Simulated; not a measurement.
# H5NSi···H2: what the fields show

The calculation's input:

```
crystal:
  periodic: [false, false, false]
  atoms:
    - { symbol: Si, position_ang: [-0.509345, 0.052161, -0.412061] }
    - { symbol: H, position_ang: [0.045675, -0.067396, 2.206022] }
    - { symbol: H, position_ang: [0.78085, -0.120431, 0.314675] }
    - { symbol: H, position_ang: [-0.44336, 1.3664, -1.099949] }
    - { symbol: H, position_ang: [-0.600463, -1.051295, -1.403092] }
    - { symbol: "N", position_ang: [-2.030826, 0.013507, 0.51358] }
    - { symbol: H, position_ang: [-2.363826, -0.872858, 0.876591] }
    - { symbol: H, position_ang: [-2.258766, 0.772222, 1.141663] }
    - { symbol: H, position_ang: [-0.65264, -0.092309, 2.317871] }
basis:
  gaussian: { orbitals: "6-31G*" }
hamiltonian:
  xc: b3lyp
  dispersion: d4
relax:
  f_tol: 0.03
  max_steps: 50
output:
  orbitals: {}
```

Command:

```sh
dft run input.yaml --threads 1 --pin off --max-ram 2048MiB --backend cpu --events-out ev --progress --plain --runs-dir out
```

The fields are those of the run's last geometry, not of the input's.

Method: RKS B3LYP-D4/6-31G*.

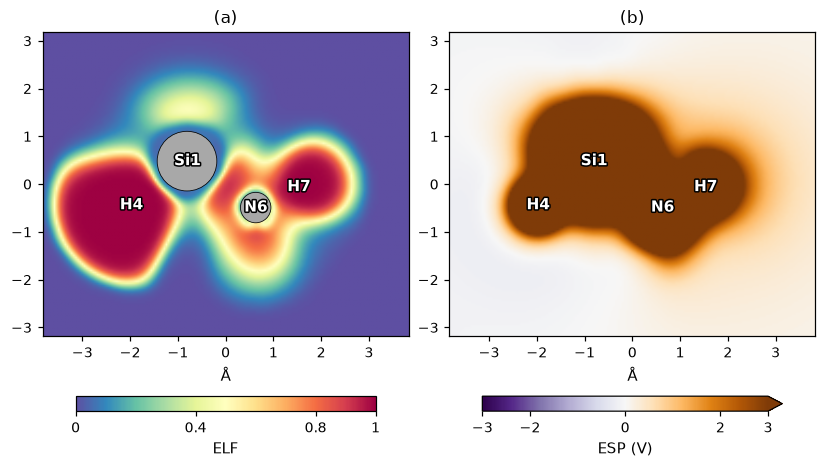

Figure 1. (a) electron localisation function; (b) molecular electrostatic potential on the plane of atoms H4, Si1 and N6. Grey discs cover the atomic cores in the ELF map.

**What do the fields say about this system?**

The section cuts through Si, H and N sites.
Si–N (1.74 Å): the ELF peaks at about 0.90 between the atoms; a shared but strongly polarised pair.
N–H (1.01 Å): the ELF climbs to about 1 towards the hydrogen, as it does in any bond to H: an ordinary covalent bond to hydrogen.
Si–H (1.49 Å): the ELF climbs to about 1 towards the hydrogen.
The potential has no marked negative region in this plane.

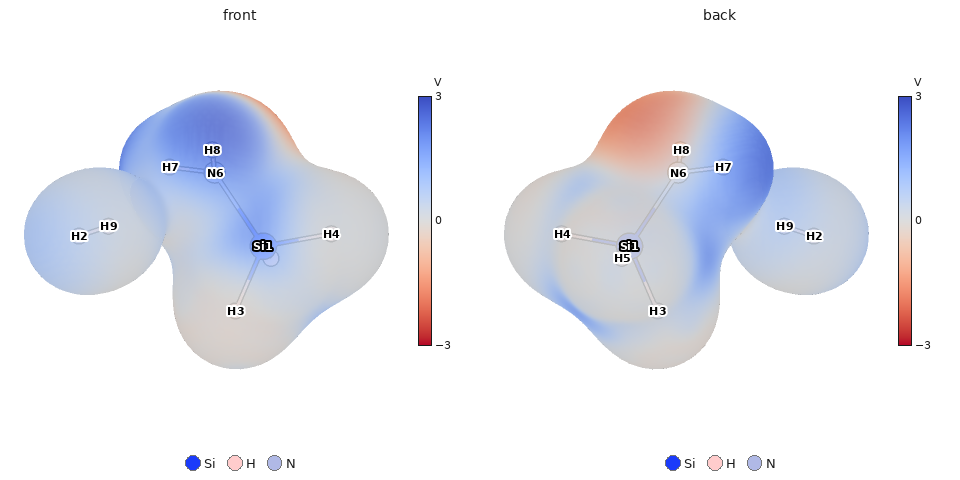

Figure 2. The molecular electrostatic potential painted on the density surface at 0.004 e/bohr³, seen from the front and from behind; the colour scale runs from red (negative) to blue (positive).

**Where is the surface potential most negative and most positive?**

The most negative region (about −1.7 V, or −39 kcal/mol for a unit charge) lies over N6, the most positive (about +2.3 V, or +53 kcal/mol for a unit charge) over H7 and H8. N6 is a likely acceptor of a hydrogen bond.

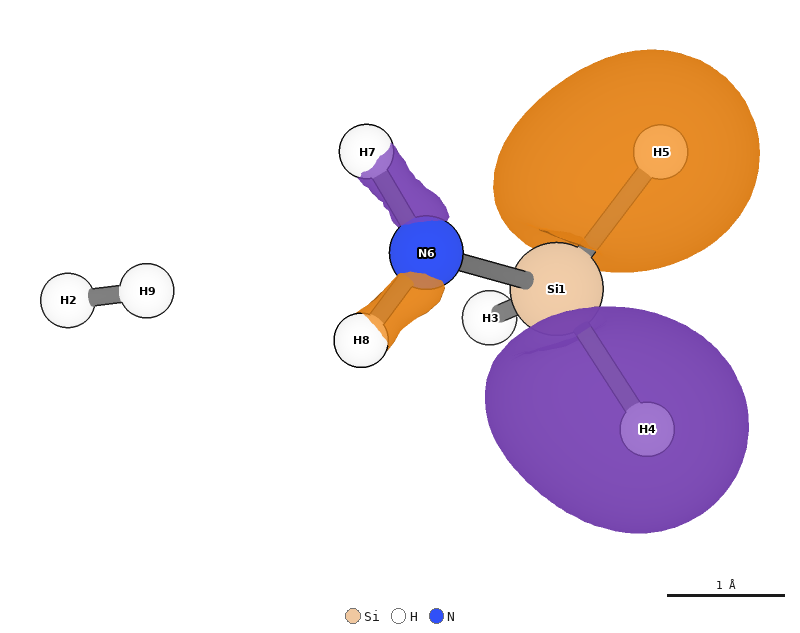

Figure 3. The HOMO−1 at ±0.15 Å⁻³ᐟ² (orange and purple are the two phases), seen from one side.

**Describe this orbital and give its energy.**

By Hirshfeld shares it lies mainly on Si1 (about 40 %), H4 (about 30 %) and H5 (about 25 %). Its energy is −9.23 eV.

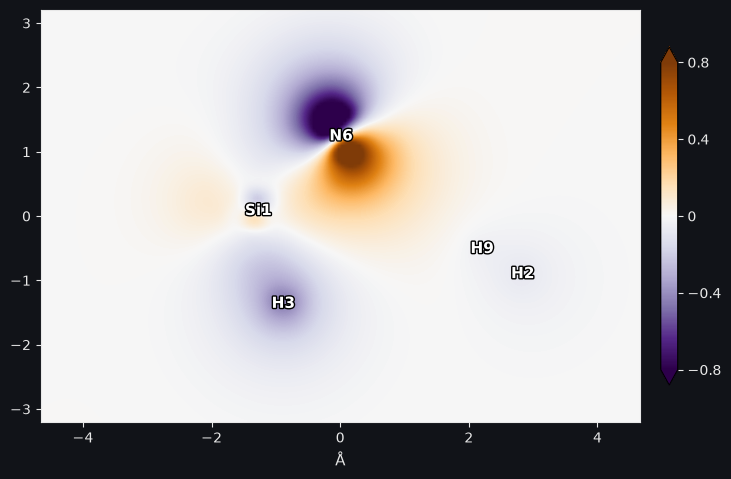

Figure 4. The HOMO on the plane of atoms H3, Si1 and N6 (values in Å⁻³ᐟ²; the overall sign is arbitrary).

**Describe this orbital and give its energy.**

By Hirshfeld shares it lies mainly on N6 (about 65 %) and H3 (about 10 %). Its energy is −6.87 eV.

The B3LYP-D4/6-31G* relaxation behind this (9 atoms in its input) needed 8.6 s of wall time on one thread of AMD EPYC 9R45 (Zen 5), with a peak memory of 0.12 GiB. The host was shared with other jobs. The program was a development build.
